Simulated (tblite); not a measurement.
**Geometry relaxation of Al$_{2}$OF$_{5}$ (charge −1) (part 1 of 2)**

- system: Al$_{2}$OF$_{5}$, charge −1, SMILES [O-][Al-]1([F])[F+][Al-]([F])([F])[F+]1
- method: GFN1-xTB geometry optimisation, gas phase (tblite 0.8.0)

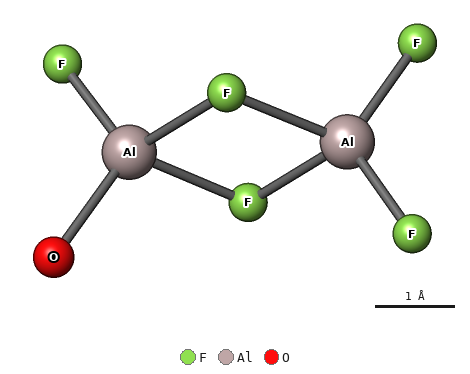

**Figure 1.** The starting structure (ball-and-stick view, seen at a tilt). Sticks mark near contacts. Bond lengths as drawn: Al–F 1.72 to 1.84 Å and Al–O 1.86 Å.

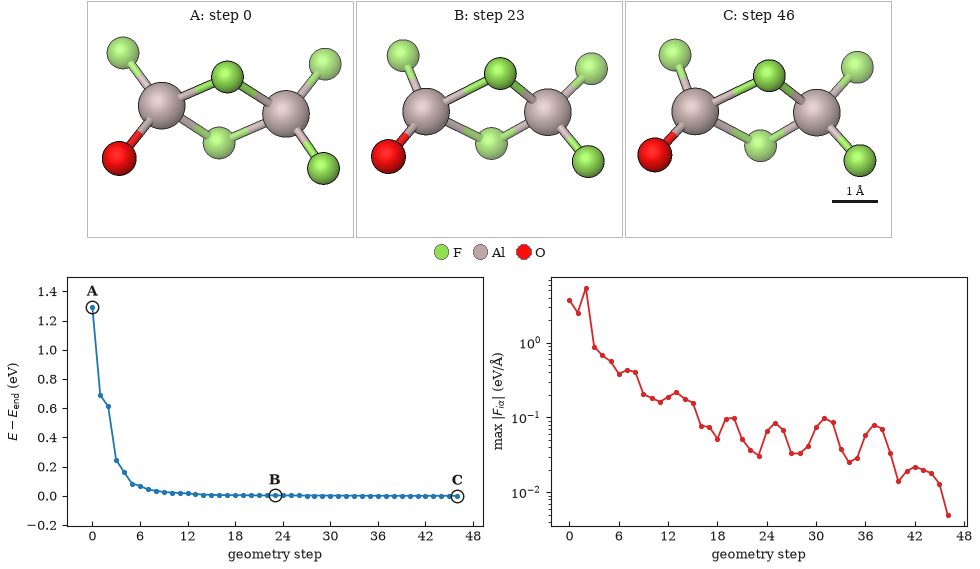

**Figure 2.** Frames of the relaxation (ball-and-stick view, seen at a tilt) above the curves, on which the letters mark them (steps are counted from 0).

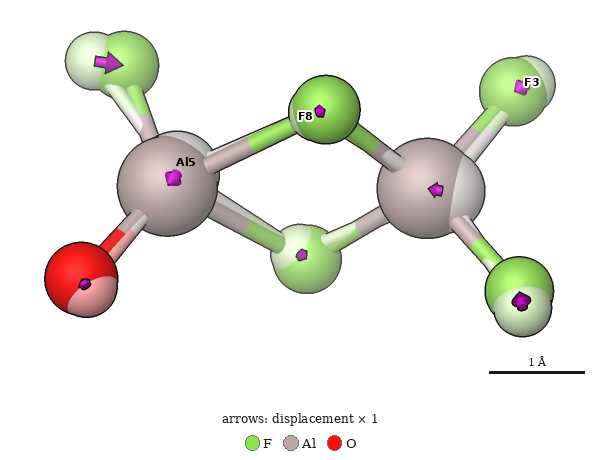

**Figure 3.** Start (faint) and end (solid) with the displacements as pink arrows, at true length (ball-and-stick view, seen at a tilt). The two geometries are laid on each other by the best rigid fit. After 46 geometry steps the energy has fallen by 1.295 eV. Largest force component: 3.7 eV/Å at the start, 0.005 eV/Å at the end. The largest move after the best rigid fit is that of F6, 0.32 Å. Largest moves by element: F 0.32 Å, Al 0.20 Å, O 0.11 Å. Among the contacts that change: Al5–O7 1.860 → 1.608 Å, Al5–F8 1.818 → 2.007 Å, Al2–F4 1.842 → 1.706 Å, Al2–F3 1.760 → 1.654 Å. Among the angles that change: F6–Al5–F8 114.1° → 98.8°, F4–Al5–F6 113.4° → 98.7°, F4–Al2–F8 79.5° → 93.4°. (Atoms are counted from 1 in the order of the input.)

The input that produced these results follows, with the program's output.

### Input
```
{"job": {"kind": "relax", "xc": "GFN1-xTB", "basis": "xTB"}, "charge": -1, "multiplicity": 1}
F      0.955771     1.696223     0.750416
Al    -0.666237     1.138049     1.087285
F     -1.881108     2.233001     1.736261
F     -1.351593     0.097993    -0.270374
Al    -1.375850    -1.522823     0.561417
F     -2.965169    -2.109897     0.865885
O     -0.115915    -2.692338    -0.149323
F     -0.691921    -0.505231     1.903807
```

The first line tells a small driver script what to run in tblite; the rest is the geometry in Å.

Run as:
```bash
OMP_NUM_THREADS=1 python <driver script> task.json out
```

### The program's output
```
step      E/eV     max force
  0    -915.24197    4.904
  1    -915.84720    3.252
  2    -915.92477    7.341
  3    -916.29006    0.956
  4    -916.37387    0.705
  5    -916.45292    0.830
  6    -916.46794    0.501
  7    -916.49311    0.456
  8    -916.50175    0.467
  9    -916.51021    0.271
 10    -916.51409    0.247
 11    -916.51704    0.207
 12    -916.52034    0.265
 13    -916.52451    0.309
 14    -916.52798    0.212
 15    -916.53024    0.169
 16    -916.53126    0.104
 17    -916.53174    0.078
 18    -916.53216    0.072
 19    -916.53262    0.100
 20    -916.53309    0.110
 21    -916.53340    0.074
 22    -916.53353    0.039
 23    -916.53361    0.039
 24    -916.53376    0.067
 25    -916.53399    0.095
 26    -916.53424    0.087
 27    -916.53440    0.043
 28    -916.53447    0.035
 29    -916.53454    0.042
 30    -916.53469    0.081
 31    -916.53496    0.112
 32    -916.53528    0.102
 33    -916.53550    0.045
 34    -916.53559    0.026
 35    -916.53565    0.036
 36    -916.53578    0.073
 37    -916.53599    0.099
 38    -916.53622    0.088
 39    -916.53635    0.041
 40    -916.53639    0.016
 41    -916.53641    0.020
 42    -916.53643    0.024
 43    -916.53647    0.022
 44    -916.53651    0.019
 45    -916.53653    0.013
 46    -916.53653    0.005
```

### Trajectory as extended XYZ (Å, eV, eV/Å), 47 frames, from step=0 to step=46
```
8
Properties=species:S:1:pos:R:3:forces:R:3 step=0 energy=-915.24197
F     0.9558    1.6962    0.7504   -1.5450  -0.3280   0.3820
Al   -0.6662    1.1380    1.0873   -0.1710  -0.6340  -0.1980
F    -1.8811    2.2330    1.7363    1.2540  -0.8950  -0.5940
F    -1.3516    0.0980   -0.2704    0.0400   1.3550   0.3210
Al   -1.3758   -1.5228    0.5614    2.6100  -3.7050  -1.8740
F    -2.9652   -2.1099    0.8659    0.3600   0.5440   0.0560
O    -0.1159   -2.6923   -0.1493   -2.6130   2.3360   1.4580
F    -0.6919   -0.5052    1.9038    0.0660   1.3270   0.4480
8
Properties=species:S:1:pos:R:3:forces:R:3 step=1 energy=-915.84720
F     0.9337    1.6915    0.7559   -1.3430  -0.2730   0.3340
Al   -0.6687    1.1290    1.0845   -0.2400  -0.6940  -0.1830
F    -1.8632    2.2202    1.7278    1.1180  -0.7780  -0.5240
F    -1.3510    0.1173   -0.2658    0.0650   1.0920   0.3110
Al   -1.3386   -1.5758    0.5346    1.6350  -2.5240  -1.2370
F    -2.9600   -2.1021    0.8667    0.5590   0.5040  -0.0150
O    -0.1533   -2.6590   -0.1285   -1.8420   1.5800   1.0100
F    -0.6910   -0.4863    1.9102    0.0480   1.0930   0.3040
8
Properties=species:S:1:pos:R:3:forces:R:3 step=2 energy=-915.92477
F     0.8724    1.6791    0.7711   -0.6740  -0.0840   0.1800
Al   -0.6795    1.0976    1.0761   -0.2690  -0.6540  -0.1260
F    -1.8122    2.1847    1.7039    0.6010  -0.3390  -0.2580
F    -1.3481    0.1673   -0.2517    0.0090   0.5510  -0.0170
Al   -1.2629   -1.6920    0.4776   -5.4200   4.1060   2.7670
F    -2.9349   -2.0792    0.8661    0.7700   0.3480  -0.1250
O    -0.2380   -2.5861   -0.0820    4.8970  -4.3990  -2.7030
F    -0.6888   -0.4363    1.9242    0.0860   0.4710   0.2820
8
Properties=species:S:1:pos:R:3:forces:R:3 step=3 energy=-916.29006
F     0.8877    1.6825    0.7674   -0.8900  -0.1540   0.2270
Al   -0.6775    1.1039    1.0780   -0.2190  -0.5990  -0.1370
F    -1.8248    2.1939    1.7099    0.7520  -0.4840  -0.3400
F    -1.3490    0.1550   -0.2562   -0.0040   0.6740   0.1080
Al   -1.3169   -1.6330    0.5108    0.4020  -0.7760  -0.3590
F    -2.9388   -2.0844    0.8657    0.4480   0.3720  -0.0220
O    -0.1838   -2.6337   -0.1118   -0.5200   0.3370   0.2580
F    -0.6890   -0.4491    1.9216    0.0300   0.6300   0.2660
8
Properties=species:S:1:pos:R:3:forces:R:3 step=4 energy=-916.37387
F     0.8673    1.6787    0.7726   -0.6760  -0.0980   0.1770
Al   -0.6821    1.0911    1.0750   -0.1790  -0.5100  -0.1110
F    -1.8076    2.1825    1.7020    0.5690  -0.3350  -0.2470
F    -1.3487    0.1711   -0.2532   -0.0560   0.4950  -0.0160
Al   -1.3140   -1.6490    0.5049    0.0770  -0.2430  -0.1060
F    -2.9286   -2.0761    0.8651    0.3370   0.3170  -0.0060
O    -0.1903   -2.6297   -0.1085   -0.0940  -0.0420   0.0220
F    -0.6881   -0.4338    1.9275    0.0220   0.4150   0.2880
8
Properties=species:S:1:pos:R:3:forces:R:3 step=5 energy=-916.45292
F     0.8199    1.6709    0.7848   -0.1410   0.0460   0.0540
Al   -0.6933    1.0592    1.0676   -0.0550  -0.2460  -0.0390
F    -1.7678    2.1576    1.6843    0.1120   0.0470  -0.0110
F    -1.3503    0.2078   -0.2502   -0.2090   0.0670  -0.3510
Al   -1.3115   -1.6752    0.4956   -0.2530   0.5630   0.2270
F    -2.9054   -2.0554    0.8644    0.0210   0.1980   0.0530
O    -0.1976   -2.6292   -0.1058    0.5230  -0.5640  -0.3120
F    -0.6862   -0.4008    1.9446    0.0030  -0.1100   0.3780
8
Properties=species:S:1:pos:R:3:forces:R:3 step=6 energy=-916.46794
F     0.8118    1.6706    0.7871   -0.0700   0.0570   0.0350
Al   -0.6954    1.0517    1.0661   -0.0520  -0.1930  -0.0250
F    -1.7611    2.1551    1.6818    0.0600   0.0800   0.0130
F    -1.3535    0.2134   -0.2547   -0.2100   0.0060  -0.3430
Al   -1.3118   -1.6729    0.4961    0.0080   0.3840   0.0990
F    -2.9023   -2.0500    0.8651   -0.0210   0.1860   0.0620
O    -0.1938   -2.6348   -0.1084    0.2950  -0.3590  -0.1860
F    -0.6859   -0.3982    1.9522   -0.0100  -0.1610   0.3450
8
Properties=species:S:1:pos:R:3:forces:R:3 step=7 energy=-916.49311
F     0.7930    1.6712    0.7929    0.0500   0.0500  -0.0030
Al   -0.7017    1.0311    1.0624   -0.0650  -0.0750   0.0010
F    -1.7453    2.1517    1.6770   -0.0270   0.1030   0.0440
F    -1.3656    0.2253   -0.2728   -0.1600  -0.1030  -0.2230
Al   -1.3059   -1.6636    0.4963    0.4300  -0.0450  -0.1470
F    -2.8966   -2.0334    0.8684   -0.0040   0.1810   0.0550
O    -0.1841   -2.6506   -0.1155   -0.1800   0.0930   0.0820
F    -0.6859   -0.3967    1.9766   -0.0440  -0.2050   0.1910
8
Properties=species:S:1:pos:R:3:forces:R:3 step=8 energy=-916.50175
F     0.7851    1.6723    0.7955    0.0590   0.0230  -0.0130
Al   -0.7057    1.0203    1.0607   -0.0660  -0.0280   0.0080
F    -1.7384    2.1517    1.6754   -0.0450   0.0840   0.0430
F    -1.3736    0.2291   -0.2845   -0.1080  -0.1270  -0.1210
Al   -1.2979   -1.6589    0.4948    0.4090  -0.1500  -0.1690
F    -2.8936   -2.0227    0.8707    0.0640   0.1870   0.0360
O    -0.1814   -2.6575   -0.1181   -0.2570   0.1900   0.1320
F    -0.6866   -0.3993    1.9908   -0.0560  -0.1790   0.0850
8
Properties=species:S:1:pos:R:3:forces:R:3 step=9 energy=-916.51021
F     0.7770    1.6737    0.7982    0.0280  -0.0270  -0.0180
Al   -0.7116    1.0076    1.0590   -0.0540   0.0180   0.0130
F    -1.7314    2.1531    1.6744   -0.0490   0.0380   0.0300
F    -1.3845    0.2310   -0.2995   -0.0320  -0.1300   0.0190
Al   -1.2844   -1.6547    0.4914    0.2050  -0.1420  -0.1050
F    -2.8880   -2.0068    0.8737    0.1530   0.1910   0.0090
O    -0.1806   -2.6636   -0.1198   -0.1880   0.1640   0.1030
F    -0.6885   -0.4053    2.0079   -0.0630  -0.1110  -0.0520
8
Properties=species:S:1:pos:R:3:forces:R:3 step=10 energy=-916.51409
F     0.7743    1.6738    0.7990   -0.0130  -0.0590  -0.0150
Al   -0.7152    1.0024    1.0585   -0.0410   0.0260   0.0120
F    -1.7296    2.1547    1.6747   -0.0390   0.0050   0.0170
F    -1.3900    0.2290   -0.3059    0.0090  -0.1100   0.0890
Al   -1.2763   -1.6538    0.4889    0.0210  -0.0380  -0.0200
F    -2.8825   -1.9960    0.8753    0.1680   0.1820   0.0020
O    -0.1821   -2.6647   -0.1195   -0.0460   0.0500   0.0290
F    -0.6906   -0.4105    2.0145   -0.0610  -0.0560  -0.1150
8
Properties=species:S:1:pos:R:3:forces:R:3 step=11 energy=-916.51704
F     0.7734    1.6728    0.7989   -0.0510  -0.0790  -0.0090
Al   -0.7181    1.0004    1.0586   -0.0300   0.0170   0.0100
F    -1.7302    2.1564    1.6756   -0.0230  -0.0210   0.0050
F    -1.3933    0.2245   -0.3081    0.0350  -0.0780   0.1240
Al   -1.2707   -1.6533    0.4871   -0.0970   0.0760   0.0480
F    -2.8759   -1.9856    0.8763    0.1290   0.1620   0.0080
O    -0.1839   -2.6645   -0.1189    0.0910  -0.0700  -0.0460
F    -0.6933   -0.4158    2.0158   -0.0530  -0.0070  -0.1410
8
Properties=species:S:1:pos:R:3:forces:R:3 step=12 energy=-916.52034
F     0.7721    1.6701    0.7984   -0.0820  -0.0900  -0.0030
Al   -0.7217    0.9993    1.0591   -0.0210   0.0040   0.0090
F    -1.7319    2.1581    1.6770   -0.0080  -0.0440  -0.0070
F    -1.3959    0.2175   -0.3077    0.0510  -0.0380   0.1350
Al   -1.2655   -1.6519    0.4857   -0.1310   0.1580   0.0830
F    -2.8669   -1.9716    0.8777    0.0410   0.1300   0.0250
O    -0.1848   -2.6646   -0.1185    0.1880  -0.1580  -0.0990
F    -0.6974   -0.4219    2.0137   -0.0390   0.0380  -0.1420
8
Properties=species:S:1:pos:R:3:forces:R:3 step=13 energy=-916.52451
F     0.7686    1.6647    0.7977   -0.0930  -0.0890   0.0000
Al   -0.7271    0.9977    1.0599   -0.0130  -0.0080   0.0090
F    -1.7343    2.1595    1.6787    0.0000  -0.0590  -0.0150
F    -1.3986    0.2073   -0.3045    0.0580   0.0110   0.1130
Al   -1.2589   -1.6484    0.4843   -0.0630   0.1740   0.0700
F    -2.8542   -1.9499    0.8802   -0.0930   0.0810   0.0510
O    -0.1839   -2.6666   -0.1191    0.2180  -0.1850  -0.1160
F    -0.7036   -0.4293    2.0082   -0.0140   0.0740  -0.1120
8
Properties=species:S:1:pos:R:3:forces:R:3 step=14 energy=-916.52798
F     0.7631    1.6581    0.7972   -0.0650  -0.0720  -0.0030
Al   -0.7324    0.9957    1.0607   -0.0120  -0.0040   0.0120
F    -1.7359    2.1593    1.6798   -0.0110  -0.0520  -0.0110
F    -1.4000    0.1990   -0.2997    0.0500   0.0410   0.0590
Al   -1.2521   -1.6437    0.4833    0.0500   0.0950   0.0160
F    -2.8445   -1.9284    0.8835   -0.1780   0.0410   0.0650
O    -0.1808   -2.6705   -0.1210    0.1520  -0.1230  -0.0800
F    -0.7095   -0.4344    2.0016    0.0130   0.0740  -0.0580
8
Properties=species:S:1:pos:R:3:forces:R:3 step=15 energy=-916.53024
F     0.7578    1.6524    0.7970   -0.0150  -0.0460  -0.0100
Al   -0.7361    0.9940    1.0614   -0.0140   0.0100   0.0150
F    -1.7366    2.1578    1.6800   -0.0340  -0.0290   0.0020
F    -1.3999    0.1950   -0.2954    0.0330   0.0420  -0.0030
Al   -1.2464   -1.6401    0.4824    0.1020  -0.0130  -0.0290
F    -2.8413   -1.9139    0.8867   -0.1580   0.0260   0.0540
O    -0.1766   -2.6746   -0.1233    0.0540  -0.0300  -0.0250
F    -0.7129   -0.4356    1.9966    0.0320   0.0410  -0.0040
8
Properties=species:S:1:pos:R:3:forces:R:3 step=16 energy=-916.53126
F     0.7553    1.6493    0.7968    0.0170  -0.0280  -0.0150
Al   -0.7376    0.9936    1.0619   -0.0150   0.0180   0.0130
F    -1.7373    2.1564    1.6799   -0.0500  -0.0100   0.0120
F    -1.3989    0.1950   -0.2937    0.0210   0.0290  -0.0350
Al   -1.2431   -1.6390    0.4819    0.0690  -0.0700  -0.0350
F    -2.8436   -1.9087    0.8889   -0.0770   0.0300   0.0310
O    -0.1736   -2.6770   -0.1248   -0.0020   0.0230   0.0070
F    -0.7132   -0.4346    1.9946    0.0370   0.0090   0.0220
8
Properties=species:S:1:pos:R:3:forces:R:3 step=17 energy=-916.53174
F     0.7549    1.6477    0.7964    0.0250  -0.0200  -0.0140
Al   -0.7382    0.9940    1.0623   -0.0130   0.0170   0.0080
F    -1.7386    2.1556    1.6801   -0.0530  -0.0020   0.0150
F    -1.3979    0.1957   -0.2936    0.0180   0.0200  -0.0410
Al   -1.2414   -1.6396    0.4813    0.0110  -0.0750  -0.0200
F    -2.8463   -1.9068    0.8902   -0.0100   0.0360   0.0130
O    -0.1720   -2.6778   -0.1255   -0.0130   0.0290   0.0120
F    -0.7125   -0.4338    1.9942    0.0360  -0.0050   0.0270
8
Properties=species:S:1:pos:R:3:forces:R:3 step=18 energy=-916.53216
F     0.7549    1.6459    0.7958    0.0210  -0.0150  -0.0120
Al   -0.7392    0.9945    1.0629   -0.0090   0.0090   0.0020
F    -1.7408    2.1549    1.6806   -0.0500  -0.0010   0.0150
F    -1.3968    0.1965   -0.2944    0.0180   0.0150  -0.0370
Al   -1.2399   -1.6411    0.4807   -0.0500  -0.0520   0.0040
F    -2.8485   -1.9039    0.8917    0.0410   0.0380  -0.0020
O    -0.1705   -2.6783   -0.1261   -0.0050   0.0160   0.0060
F    -0.7112   -0.4335    1.9943    0.0340  -0.0090   0.0230
8
Properties=species:S:1:pos:R:3:forces:R:3 step=19 energy=-916.53262
F     0.7550    1.6430    0.7948    0.0100  -0.0100  -0.0060
Al   -0.7408    0.9951    1.0636   -0.0030  -0.0020  -0.0040
F    -1.7445    2.1541    1.6815   -0.0400  -0.0060   0.0110
F    -1.3953    0.1973   -0.2959    0.0190   0.0110  -0.0260
Al   -1.2386   -1.6436    0.4799   -0.0960  -0.0120   0.0280
F    -2.8497   -1.8986    0.8935    0.0720   0.0320  -0.0130
O    -0.1688   -2.6788   -0.1267    0.0080  -0.0060  -0.0040
F    -0.7094   -0.4336    1.9947    0.0300  -0.0070   0.0140
8
Properties=species:S:1:pos:R:3:forces:R:3 step=20 energy=-916.53309
F     0.7549    1.6395    0.7937   -0.0030  -0.0040   0.0000
Al   -0.7429    0.9954    1.0643    0.0030  -0.0120  -0.0090
F    -1.7491    2.1531    1.6828   -0.0260  -0.0150   0.0040
F    -1.3934    0.1982   -0.2980    0.0200   0.0070  -0.0130
Al   -1.2381   -1.6467    0.4792   -0.0990   0.0290   0.0390
F    -2.8494   -1.8913    0.8955    0.0690   0.0200  -0.0150
O    -0.1670   -2.6794   -0.1274    0.0130  -0.0230  -0.0090
F    -0.7071   -0.4339    1.9954    0.0230  -0.0020   0.0030
```

The GFN1-xTB geometry optimisation behind this (8 atoms in its input) needed 1.2 s of wall time on one thread of Arm Neoverse V2. The host was shared with other jobs.
